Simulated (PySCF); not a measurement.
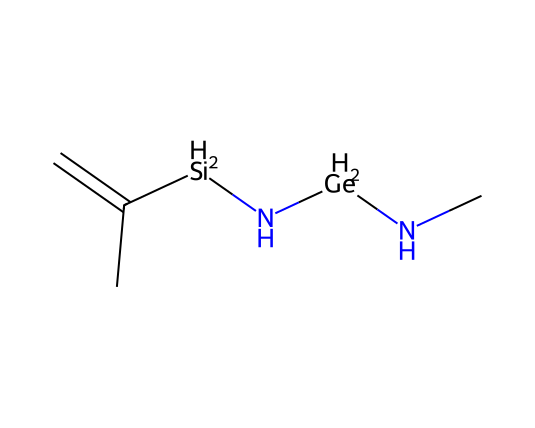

Question: Transcribe the drawing into SMILES.

Answer: C=C(C)[SiH2][NH][GeH2][NH]C

Question: What is the molecular formula?

Answer: C4H14GeN2Si.

Question: An optimisation with GFN2-xTB gave a structure of which point group?

Answer: C1. Other conformers may differ.

The parts below concern this one geometry. Atoms keep their numbers from picture to picture. Computed geometry: GFN2-xTB optimisation. No frequency run is at hand to confirm it as a minimum.

## Electronic properties

No frequency run is at hand to confirm it as a minimum. Properties computed with PBE0/pcSseg-1, gas phase (PySCF 2.14.0).

Question: What is the HOMO–LUMO gap?

Answer: 6.63 eV.

Question: Give the dipole moment at this level.

Answer: 0.62 D.

Question: What is the HOMO energy (Kohn–Sham orbital)?

Answer: −6.55 eV.

## NMR shielding

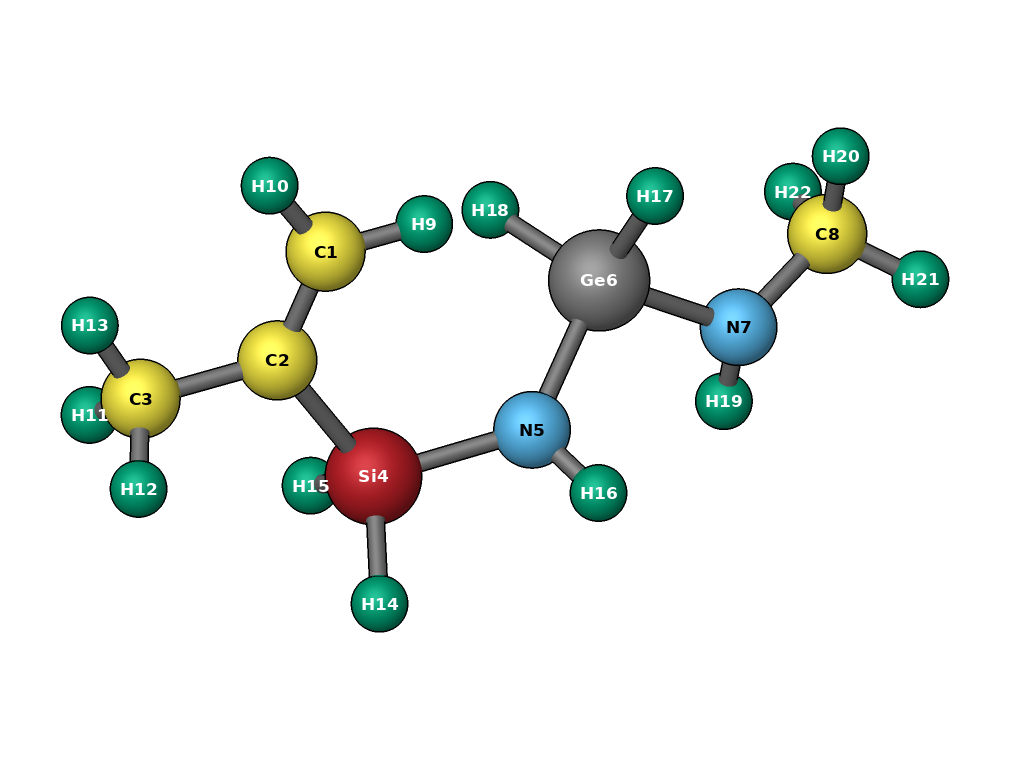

No frequency run is at hand to confirm it as a minimum. Properties computed with GIAO PBE0/pcSseg-1 NMR shielding, non-relativistic, gas phase (PySCF 2.14.0). Principal shieldings σ11 ≤ σ22 ≤ σ33, span Ω = σ33 − σ11, skew κ = 3(σiso − σ22)/Ω.

Give the shielding tensors of the Si atoms.

```csv
atom,σ11,σ22,σ33,σiso,Ω,κ
Si4,330.9,385.0,447.7,387.9,116.8,0.07
```

Shieldings and span in ppm.

## Quadrupole coupling

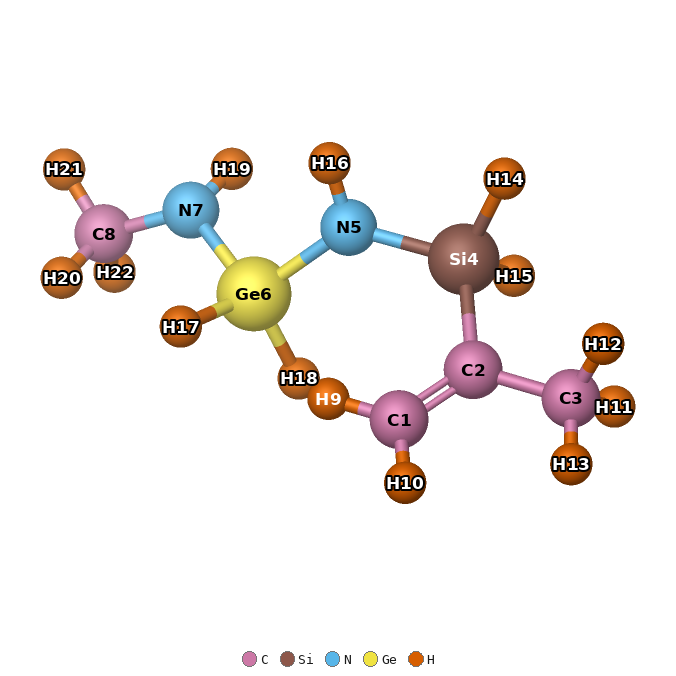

No frequency run is at hand to confirm it as a minimum. Electric field gradients from the ground-state density, PBE0/pcSseg-1 (PySCF 2.14.0), non-relativistic apart from any core potentials.

Give the largest field-gradient component, the quadrupole coupling constant and the asymmetry for 14N at N5 (Q = 20.44 mb), 73Ge at Ge6 (Q = −196 mb), 14N at N7 (Q = 20.44 mb), 2H at H9 (Q = 2.86 mb), 2H at H10 (Q = 2.86 mb).

```json
{"atom": "N5", "V_zz (a.u.)": "−0.833", "e²qQ/h (MHz)": "−4.00", "η": "0.28"}
{"atom": "Ge6", "V_zz (a.u.)": "0.753", "e²qQ/h (MHz)": "−34.7", "η": "0.93"}
{"atom": "N7", "V_zz (a.u.)": "−1.105", "e²qQ/h (MHz)": "−5.31", "η": "0.24"}
{"atom": "H9", "V_zz (a.u.)": "0.332", "e²qQ/h (MHz)": "0.223", "η": "0.06"}
{"atom": "H10", "V_zz (a.u.)": "0.331", "e²qQ/h (MHz)": "0.222", "η": "0.05"}
```

## Charges

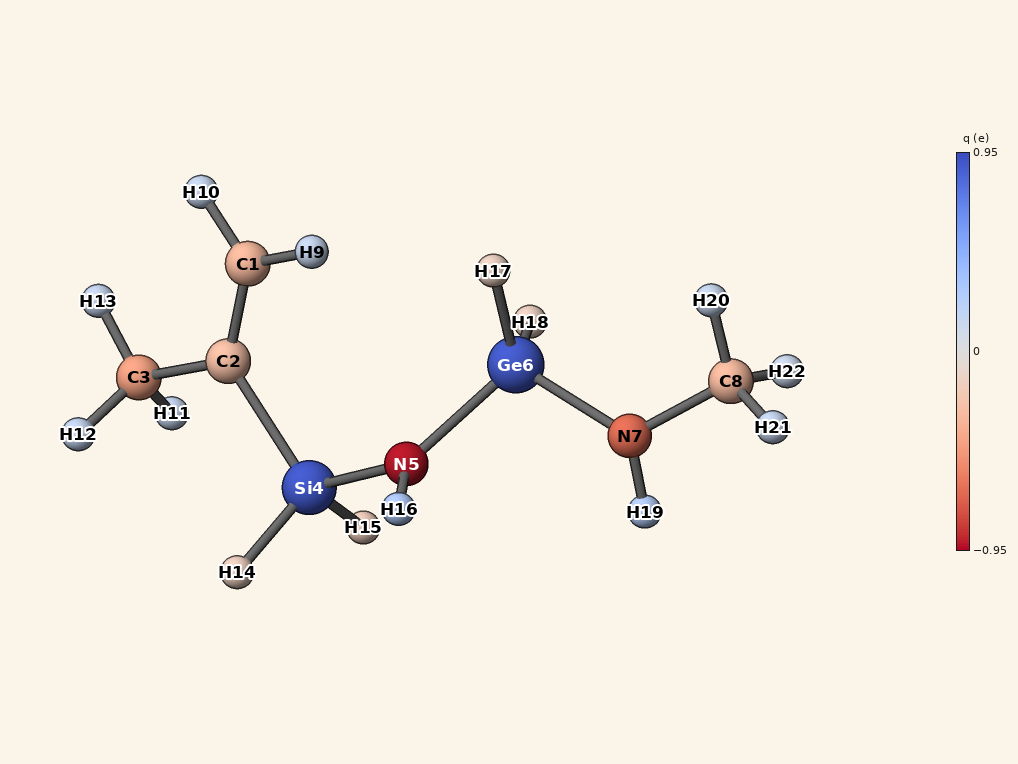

Atoms are coloured by their IAO charges. No frequency run is at hand to confirm it as a minimum. Method: PBE0/pcSseg-1, gas phase (PySCF 2.14.0).

Question: Which atom carries the highest charge (most positive or least negative)?

Answer: Si4 (0.88 e).

Question: And the lowest?

Answer: N5 (−0.91 e).

List the IAO charges.

| atom | value (e) |
| --- | --- |
| C1 | −0.30 |
| C2 | −0.26 |
| C3 | −0.42 |
| Si4 | 0.88 |
| N5 | −0.91 |
| Ge6 | 0.87 |
| N7 | −0.65 |
| C8 | −0.30 |
| H9 | 0.14 |
| H10 | 0.14 |
| H11 | 0.15 |
| H12 | 0.15 |
| H13 | 0.14 |
| H14 | −0.14 |
| H15 | −0.16 |
| H16 | 0.27 |
| H17 | −0.13 |
| H18 | −0.13 |
| H19 | 0.25 |
| H20 | 0.14 |
| H21 | 0.14 |
| H22 | 0.12 |

The geometry is semi-empirical. Around Ge, Si such bond lengths and angles can be off by a tenth of an ångström or more and by several degrees, and values that hang on the shape move with them.

Time and hardware: the PBE0/pcSseg-1 NMR shielding run behind this (22 atoms in its input) took 60 s of wall time on one thread of Arm Neoverse V1, with a peak memory of 1.1 GiB. The host was shared, so the time is rough.
